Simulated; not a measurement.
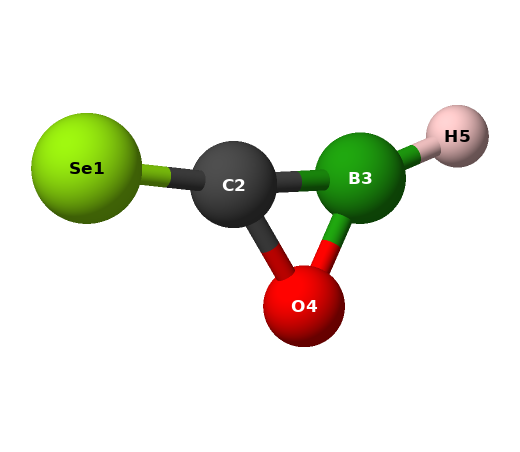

The geometry was computed by an optimisation with PBE-D4/def2-SVP. No frequency run is at hand to confirm it as a minimum.

Give the bond lengths.

```json
{"bond": "Se1–C2", "length (Å)": "1.744"}
{"bond": "C2–B3", "length (Å)": "1.491"}
{"bond": "C2–O4", "length (Å)": "1.458"}
{"bond": "B3–O4", "length (Å)": "1.375"}
{"bond": "B3–H5", "length (Å)": "1.202"}
```

Timing: the calculation behind this (5 atoms in its input) took 12 s of wall time on 2 threads of Arm Neoverse V1. The host was shared, so the time is rough. The program was a development build.
